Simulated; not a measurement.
## Molecular dynamics of ZrH₂O₂F₂ (part 1 of 2)

System: ZrH₂O₂F₂.
Method: RKS PBE/def2-SVP.

It belongs to a series of runs on one base structure; here: dynamics from the start.

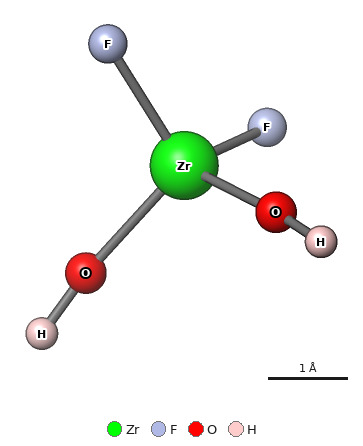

Figure 1. The structure as given in the input (ball-and-stick view, seen at a tilt). Sticks mark near contacts. Bond lengths as drawn: F–Zr 1.93 Å, H–O 0.97 Å and O–Zr 1.92 Å.

**Input file**
```yaml
crystal:
  periodic: [false, false, false]
  atoms:
    - { symbol: Zr, position_ang: [-0.012454, -0.054964, 0.109823] }
    - { symbol: F, position_ang: [0.109735, 0.248942, 2.007865] }
    - { symbol: O, position_ang: [1.756249, -0.314636, -0.600065] }
    - { symbol: H, position_ang: [2.600945, -0.574466, -0.989637] }
    - { symbol: F, position_ang: [-0.805399, 1.491237, -0.722769] }
    - { symbol: O, position_ang: [-1.135156, -1.582151, -0.210047] }
    - { symbol: H, position_ang: [-1.630719, -2.394261, -0.37597] }
basis:
  gaussian: { orbitals: def2-SVP }
hamiltonian:
  xc: pbe
md:
  timestep: 0.5
  n_steps: 100
  ensemble: nve
  temperature: 400.0
  initial_velocities: maxwell_boltzmann
  seed: 556884
```

Launched with:
```bash
dft run input.yaml --threads 1 --pin off --max-ram 2048MiB --backend cpu --events-out ev --progress --plain --runs-dir out
```

**What the program printed**
```
Engine: dft, aarch64-unknown-linux-gnu
Functional definition: PBE
  parameter kappa = 0.804
  parameter beta = 0.06672455060314922
  exchange = pbe_x(kappa = kappa, mu = beta*pi^2/3)
  correlation = pbe_c(beta = beta)
976 factors; their error is unknown
mean field evaluation 1: about -10817.5764 eV, gradient 9.5e1 eV
mean field evaluation 2: about -10653.3197 eV, gradient 2.9e2 eV
mean field evaluation 4: about -10831.6649 eV, gradient 2.5e1 eV
mean field evaluation 8: about -10832.7676 eV, gradient 6.9e-2 eV
mean field evaluation 16: about -10832.7375 eV, gradient 1.9e-5 eV
mean field -10832.73751377 eV, -398.0957609377 hartree, gradient 1.9e-5 eV, S^2 0.000000; 0 other end points of the search recorded, 0 dependent functions left out
the calculation of the forces begins
reference -10832.73759193 eV, -398.0957638102 hartree; 24, 24 occupied and 73, 73 virtual orbitals, 976 factors
md step     0: t =     0.00 fs  T =   400.0 K  F+E_penalty+E_count = -10832.73751377 eV  E_kin = 0.258520 eV  conserved = -10832.47899377 eV  (27 SCF iters)
these checks for a lower state are left out or cut short: starts, cluster_reference, orbital_swaps, neighbouring_geometries, increment
976 factors; their error is unknown
mean field -10832.72441312 eV, -398.0952794978 hartree, gradient 1.7e-5 eV, S^2 0.000000; 0 other end points of the search recorded, 0 dependent functions left out
the calculation of the forces begins
reference -10832.72449129 eV, -398.0952823705 hartree; 24, 24 occupied and 73, 73 virtual orbitals, 976 factors
md step     1: t =     0.50 fs  T =   380.1 K  F+E_penalty+E_count = -10832.72441312 eV  E_kin = 0.245669 eV  conserved = -10832.47874374 eV  (27 SCF iters)
[... from here on the SCF iterations and repeated set-up lines of each step are left out, up to the last step ...]
md step     2: t =     1.00 fs  T =   330.1 K  F+E_penalty+E_count = -10832.69090529 eV  E_kin = 0.213322 eV  conserved = -10832.47758330 eV  (28 SCF iters)
md step     3: t =     1.50 fs  T =   277.4 K  F+E_penalty+E_count = -10832.65541914 eV  E_kin = 0.179269 eV  conserved = -10832.47614979 eV  (28 SCF iters)
md step     4: t =     2.00 fs  T =   254.1 K  F+E_penalty+E_count = -10832.63975462 eV  E_kin = 0.164204 eV  conserved = -10832.47555073 eV  (28 SCF iters)
md step     5: t =     2.50 fs  T =   273.3 K  F+E_penalty+E_count = -10832.65289344 eV  E_kin = 0.176604 eV  conserved = -10832.47628967 eV  (28 SCF iters)
md step     6: t =     3.00 fs  T =   318.9 K  F+E_penalty+E_count = -10832.68381673 eV  E_kin = 0.206124 eV  conserved = -10832.47769292 eV  (28 SCF iters)
md step     7: t =     3.50 fs  T =   359.5 K  F+E_penalty+E_count = -10832.71105680 eV  E_kin = 0.232352 eV  conserved = -10832.47870447 eV  (28 SCF iters)
md step     8: t =     4.00 fs  T =   370.4 K  F+E_penalty+E_count = -10832.71825874 eV  E_kin = 0.239408 eV  conserved = -10832.47885114 eV  (28 SCF iters)
md step     9: t =     4.50 fs  T =   346.1 K  F+E_penalty+E_count = -10832.70196956 eV  E_kin = 0.223664 eV  conserved = -10832.47830525 eV  (28 SCF iters)
md step    10: t =     5.00 fs  T =   297.6 K  F+E_penalty+E_count = -10832.66979210 eV  E_kin = 0.192335 eV  conserved = -10832.47745711 eV  (27 SCF iters)
md step    11: t =     5.50 fs  T =   244.4 K  F+E_penalty+E_count = -10832.63459530 eV  E_kin = 0.157951 eV  conserved = -10832.47664443 eV  (28 SCF iters)
md step    12: t =     6.00 fs  T =   205.7 K  F+E_penalty+E_count = -10832.60905704 eV  E_kin = 0.132948 eV  conserved = -10832.47610868 eV  (28 SCF iters)
md step    13: t =     6.50 fs  T =   194.3 K  F+E_penalty+E_count = -10832.60159896 eV  E_kin = 0.125589 eV  conserved = -10832.47601035 eV  (28 SCF iters)
md step    14: t =     7.00 fs  T =   212.5 K  F+E_penalty+E_count = -10832.61373452 eV  E_kin = 0.137331 eV  conserved = -10832.47640333 eV  (28 SCF iters)
md step    15: t =     7.50 fs  T =   250.8 K  F+E_penalty+E_count = -10832.63925624 eV  E_kin = 0.162061 eV  conserved = -10832.47719522 eV  (28 SCF iters)
md step    16: t =     8.00 fs  T =   290.4 K  F+E_penalty+E_count = -10832.66583395 eV  E_kin = 0.187698 eV  conserved = -10832.47813563 eV  (28 SCF iters)
md step    17: t =     8.50 fs  T =   310.0 K  F+E_penalty+E_count = -10832.67916439 eV  E_kin = 0.200332 eV  conserved = -10832.47883287 eV  (28 SCF iters)
md step    18: t =     9.00 fs  T =   294.6 K  F+E_penalty+E_count = -10832.66924810 eV  E_kin = 0.190411 eV  conserved = -10832.47883717 eV  (28 SCF iters)
md step    19: t =     9.50 fs  T =   246.4 K  F+E_penalty+E_count = -10832.63715663 eV  E_kin = 0.159242 eV  conserved = -10832.47791419 eV  (27 SCF iters)
md step    20: t =    10.00 fs  T =   187.9 K  F+E_penalty+E_count = -10832.59792905 eV  E_kin = 0.121465 eV  conserved = -10832.47646427 eV  (28 SCF iters)
md step    21: t =    10.50 fs  T =   152.1 K  F+E_penalty+E_count = -10832.57384676 eV  E_kin = 0.098319 eV  conserved = -10832.47552825 eV  (28 SCF iters)
md step    22: t =    11.00 fs  T =   159.5 K  F+E_penalty+E_count = -10832.57897232 eV  E_kin = 0.103079 eV  conserved = -10832.47589373 eV  (28 SCF iters)
md step    23: t =    11.50 fs  T =   202.2 K  F+E_penalty+E_count = -10832.60787672 eV  E_kin = 0.130662 eV  conserved = -10832.47721465 eV  (28 SCF iters)
md step    24: t =    12.00 fs  T =   250.8 K  F+E_penalty+E_count = -10832.64051661 eV  E_kin = 0.162084 eV  conserved = -10832.47843289 eV  (27 SCF iters)
md step    25: t =    12.50 fs  T =   276.6 K  F+E_penalty+E_count = -10832.65760646 eV  E_kin = 0.178756 eV  conserved = -10832.47885091 eV  (27 SCF iters)
md step    26: t =    13.00 fs  T =   267.8 K  F+E_penalty+E_count = -10832.65153336 eV  E_kin = 0.173055 eV  conserved = -10832.47847879 eV  (28 SCF iters)
md step    27: t =    13.50 fs  T =   231.1 K  F+E_penalty+E_count = -10832.62703695 eV  E_kin = 0.149357 eV  conserved = -10832.47767999 eV  (28 SCF iters)
md step    28: t =    14.00 fs  T =   184.4 K  F+E_penalty+E_count = -10832.59603142 eV  E_kin = 0.119205 eV  conserved = -10832.47682609 eV  (28 SCF iters)
md step    29: t =    14.50 fs  T =   147.8 K  F+E_penalty+E_count = -10832.57173815 eV  E_kin = 0.095544 eV  conserved = -10832.47619385 eV  (28 SCF iters)
md step    30: t =    15.00 fs  T =   136.3 K  F+E_penalty+E_count = -10832.56407598 eV  E_kin = 0.088106 eV  conserved = -10832.47596985 eV  (28 SCF iters)
md step    31: t =    15.50 fs  T =   155.2 K  F+E_penalty+E_count = -10832.57655295 eV  E_kin = 0.100319 eV  conserved = -10832.47623445 eV  (28 SCF iters)
md step    32: t =    16.00 fs  T =   198.1 K  F+E_penalty+E_count = -10832.60498208 eV  E_kin = 0.128052 eV  conserved = -10832.47692964 eV  (28 SCF iters)
md step    33: t =    16.50 fs  T =   248.6 K  F+E_penalty+E_count = -10832.63849020 eV  E_kin = 0.160639 eV  conserved = -10832.47785134 eV  (28 SCF iters)
md step    34: t =    17.00 fs  T =   285.1 K  F+E_penalty+E_count = -10832.66292029 eV  E_kin = 0.184258 eV  conserved = -10832.47866201 eV  (27 SCF iters)
md step    35: t =    17.50 fs  T =   290.0 K  F+E_penalty+E_count = -10832.66633179 eV  E_kin = 0.187399 eV  conserved = -10832.47893248 eV  (28 SCF iters)
md step    36: t =    18.00 fs  T =   258.9 K  F+E_penalty+E_count = -10832.64564467 eV  E_kin = 0.167322 eV  conserved = -10832.47832286 eV  (28 SCF iters)
md step    37: t =    18.50 fs  T =   207.9 K  F+E_penalty+E_count = -10832.61132003 eV  E_kin = 0.134343 eV  conserved = -10832.47697740 eV  (28 SCF iters)
md step    38: t =    19.00 fs  T =   168.1 K  F+E_penalty+E_count = -10832.58438187 eV  E_kin = 0.108622 eV  conserved = -10832.47575946 eV  (28 SCF iters)
md step    39: t =    19.50 fs  T =   166.5 K  F+E_penalty+E_count = -10832.58324832 eV  E_kin = 0.107583 eV  conserved = -10832.47566503 eV  (28 SCF iters)
md step    40: t =    20.00 fs  T =   205.1 K  F+E_penalty+E_count = -10832.60934668 eV  E_kin = 0.132579 eV  conserved = -10832.47676742 eV  (28 SCF iters)
md step    41: t =    20.50 fs  T =   259.8 K  F+E_penalty+E_count = -10832.64605134 eV  E_kin = 0.167912 eV  conserved = -10832.47813932 eV  (28 SCF iters)
md step    42: t =    21.00 fs  T =   298.8 K  F+E_penalty+E_count = -10832.67200417 eV  E_kin = 0.193136 eV  conserved = -10832.47886836 eV  (28 SCF iters)
md step    43: t =    21.50 fs  T =   303.5 K  F+E_penalty+E_count = -10832.67491105 eV  E_kin = 0.196177 eV  conserved = -10832.47873383 eV  (27 SCF iters)
md step    44: t =    22.00 fs  T =   274.9 K  F+E_penalty+E_count = -10832.65567828 eV  E_kin = 0.177652 eV  conserved = -10832.47802587 eV  (28 SCF iters)
md step    45: t =    22.50 fs  T =   228.1 K  F+E_penalty+E_count = -10832.62457673 eV  E_kin = 0.147434 eV  conserved = -10832.47714294 eV  (28 SCF iters)
md step    46: t =    23.00 fs  T =   183.7 K  F+E_penalty+E_count = -10832.59512791 eV  E_kin = 0.118722 eV  conserved = -10832.47640573 eV  (28 SCF iters)
md step    47: t =    23.50 fs  T =   159.1 K  F+E_penalty+E_count = -10832.57884695 eV  E_kin = 0.102812 eV  conserved = -10832.47603493 eV  (29 SCF iters)
md step    48: t =    24.00 fs  T =   163.1 K  F+E_penalty+E_count = -10832.58155934 eV  E_kin = 0.105418 eV  conserved = -10832.47614180 eV  (29 SCF iters)
md step    49: t =    24.50 fs  T =   193.2 K  F+E_penalty+E_count = -10832.60156861 eV  E_kin = 0.124863 eV  conserved = -10832.47670529 eV  (28 SCF iters)
md step    50: t =    25.00 fs  T =   235.9 K  F+E_penalty+E_count = -10832.63003690 eV  E_kin = 0.152471 eV  conserved = -10832.47756579 eV  (28 SCF iters)
md step    51: t =    25.50 fs  T =   271.1 K  F+E_penalty+E_count = -10832.65365048 eV  E_kin = 0.175211 eV  conserved = -10832.47843935 eV  (28 SCF iters)
md step    52: t =    26.00 fs  T =   279.1 K  F+E_penalty+E_count = -10832.65931703 eV  E_kin = 0.180383 eV  conserved = -10832.47893359 eV  (28 SCF iters)
md step    53: t =    26.50 fs  T =   250.3 K  F+E_penalty+E_count = -10832.64039380 eV  E_kin = 0.161744 eV  conserved = -10832.47864998 eV  (28 SCF iters)
md step    54: t =    27.00 fs  T =   193.4 K  F+E_penalty+E_count = -10832.60249415 eV  E_kin = 0.124989 eV  conserved = -10832.47750562 eV  (28 SCF iters)
md step    55: t =    27.50 fs  T =   135.9 K  F+E_penalty+E_count = -10832.56395489 eV  E_kin = 0.087845 eV  conserved = -10832.47610987 eV  (28 SCF iters)
md step    56: t =    28.00 fs  T =   109.2 K  F+E_penalty+E_count = -10832.54612487 eV  E_kin = 0.070594 eV  conserved = -10832.47553092 eV  (28 SCF iters)
md step    57: t =    28.50 fs  T =   126.0 K  F+E_penalty+E_count = -10832.55770185 eV  E_kin = 0.081433 eV  conserved = -10832.47626841 eV  (28 SCF iters)
md step    58: t =    29.00 fs  T =   170.1 K  F+E_penalty+E_count = -10832.58761016 eV  E_kin = 0.109935 eV  conserved = -10832.47767537 eV  (28 SCF iters)
md step    59: t =    29.50 fs  T =   209.7 K  F+E_penalty+E_count = -10832.61422755 eV  E_kin = 0.135525 eV  conserved = -10832.47870287 eV  (28 SCF iters)
md step    60: t =    30.00 fs  T =   219.7 K  F+E_penalty+E_count = -10832.62087985 eV  E_kin = 0.142024 eV  conserved = -10832.47885581 eV  (28 SCF iters)
md step    61: t =    30.50 fs  T =   194.4 K  F+E_penalty+E_count = -10832.60394913 eV  E_kin = 0.125660 eV  conserved = -10832.47828945 eV  (28 SCF iters)
md step    62: t =    31.00 fs  T =   145.2 K  F+E_penalty+E_count = -10832.57126941 eV  E_kin = 0.093863 eV  conserved = -10832.47740634 eV  (27 SCF iters)
md step    63: t =    31.50 fs  T =    92.2 K  F+E_penalty+E_count = -10832.53616570 eV  E_kin = 0.059592 eV  conserved = -10832.47657404 eV  (28 SCF iters)
md step    64: t =    32.00 fs  T =    54.9 K  F+E_penalty+E_count = -10832.51155677 eV  E_kin = 0.035502 eV  conserved = -10832.47605437 eV  (28 SCF iters)
md step    65: t =    32.50 fs  T =    45.8 K  F+E_penalty+E_count = -10832.50559864 eV  E_kin = 0.029603 eV  conserved = -10832.47599558 eV  (23 SCF iters)
md step    66: t =    33.00 fs  T =    66.2 K  F+E_penalty+E_count = -10832.51921585 eV  E_kin = 0.042801 eV  conserved = -10832.47641480 eV  (28 SCF iters)
md step    67: t =    33.50 fs  T =   106.2 K  F+E_penalty+E_count = -10832.54582169 eV  E_kin = 0.068628 eV  conserved = -10832.47719340 eV  (28 SCF iters)
md step    68: t =    34.00 fs  T =   147.3 K  F+E_penalty+E_count = -10832.57329553 eV  E_kin = 0.095203 eV  conserved = -10832.47809223 eV  (28 SCF iters)
md step    69: t =    34.50 fs  T =   169.0 K  F+E_penalty+E_count = -10832.58796965 eV  E_kin = 0.109209 eV  conserved = -10832.47876076 eV  (28 SCF iters)
md step    70: t =    35.00 fs  T =   157.1 K  F+E_penalty+E_count = -10832.58031137 eV  E_kin = 0.101527 eV  conserved = -10832.47878475 eV  (28 SCF iters)
md step    71: t =    35.50 fs  T =   113.4 K  F+E_penalty+E_count = -10832.55119105 eV  E_kin = 0.073271 eV  conserved = -10832.47791959 eV  (28 SCF iters)
md step    72: t =    36.00 fs  T =    59.5 K  F+E_penalty+E_count = -10832.51493890 eV  E_kin = 0.038434 eV  conserved = -10832.47650527 eV  (29 SCF iters)
md step    73: t =    36.50 fs  T =    27.7 K  F+E_penalty+E_count = -10832.49345281 eV  E_kin = 0.017916 eV  conserved = -10832.47553713 eV  (28 SCF iters)
md step    74: t =    37.00 fs  T =    39.4 K  F+E_penalty+E_count = -10832.50131516 eV  E_kin = 0.025471 eV  conserved = -10832.47584385 eV  (22 SCF iters)
md step    75: t =    37.50 fs  T =    87.8 K  F+E_penalty+E_count = -10832.53392501 eV  E_kin = 0.056766 eV  conserved = -10832.47715865 eV  (28 SCF iters)
md step    76: t =    38.00 fs  T =   143.7 K  F+E_penalty+E_count = -10832.57129519 eV  E_kin = 0.092864 eV  conserved = -10832.47843156 eV  (28 SCF iters)
md step    77: t =    38.50 fs  T =   177.0 K  F+E_penalty+E_count = -10832.59330471 eV  E_kin = 0.114398 eV  conserved = -10832.47890635 eV  (28 SCF iters)
md step    78: t =    39.00 fs  T =   174.7 K  F+E_penalty+E_count = -10832.59144536 eV  E_kin = 0.112899 eV  conserved = -10832.47854672 eV  (28 SCF iters)
md step    79: t =    39.50 fs  T =   143.1 K  F+E_penalty+E_count = -10832.57019233 eV  E_kin = 0.092472 eV  conserved = -10832.47772066 eV  (28 SCF iters)
md step    80: t =    40.00 fs  T =   100.5 K  F+E_penalty+E_count = -10832.54179958 eV  E_kin = 0.064966 eV  conserved = -10832.47683335 eV  (28 SCF iters)
md step    81: t =    40.50 fs  T =    67.7 K  F+E_penalty+E_count = -10832.51994846 eV  E_kin = 0.043758 eV  conserved = -10832.47619049 eV  (28 SCF iters)
md step    82: t =    41.00 fs  T =    59.9 K  F+E_penalty+E_count = -10832.51470884 eV  E_kin = 0.038729 eV  conserved = -10832.47597956 eV  (28 SCF iters)
md step    83: t =    41.50 fs  T =    82.2 K  F+E_penalty+E_count = -10832.52940746 eV  E_kin = 0.053151 eV  conserved = -10832.47625655 eV  (28 SCF iters)
md step    84: t =    42.00 fs  T =   128.0 K  F+E_penalty+E_count = -10832.55968548 eV  E_kin = 0.082745 eV  conserved = -10832.47694042 eV  (27 SCF iters)
md step    85: t =    42.50 fs  T =   181.0 K  F+E_penalty+E_count = -10832.59483158 eV  E_kin = 0.117001 eV  conserved = -10832.47783040 eV  (28 SCF iters)
md step    86: t =    43.00 fs  T =   220.5 K  F+E_penalty+E_count = -10832.62113056 eV  E_kin = 0.142512 eV  conserved = -10832.47861870 eV  (27 SCF iters)
md step    87: t =    43.50 fs  T =   229.0 K  F+E_penalty+E_count = -10832.62693315 eV  E_kin = 0.148027 eV  conserved = -10832.47890589 eV  (28 SCF iters)
md step    88: t =    44.00 fs  T =   202.0 K  F+E_penalty+E_count = -10832.60887524 eV  E_kin = 0.130526 eV  conserved = -10832.47834972 eV  (28 SCF iters)
md step    89: t =    44.50 fs  T =   154.1 K  F+E_penalty+E_count = -10832.57662691 eV  E_kin = 0.099581 eV  conserved = -10832.47704541 eV  (28 SCF iters)
md step    90: t =    45.00 fs  T =   115.8 K  F+E_penalty+E_count = -10832.55063307 eV  E_kin = 0.074828 eV  conserved = -10832.47580472 eV  (28 SCF iters)
md step    91: t =    45.50 fs  T =   114.5 K  F+E_penalty+E_count = -10832.54964846 eV  E_kin = 0.074003 eV  conserved = -10832.47564508 eV  (28 SCF iters)
md step    92: t =    46.00 fs  T =   153.7 K  F+E_penalty+E_count = -10832.57604231 eV  E_kin = 0.099324 eV  conserved = -10832.47671861 eV  (28 SCF iters)
```

Time and hardware: the PBE/def2-SVP dynamics run behind this (7 atoms in its input) took 5.8 min on one thread of Arm Neoverse V1, with a peak memory of 0.13 GiB. The host was shared, so the time is rough. The program was a development build.
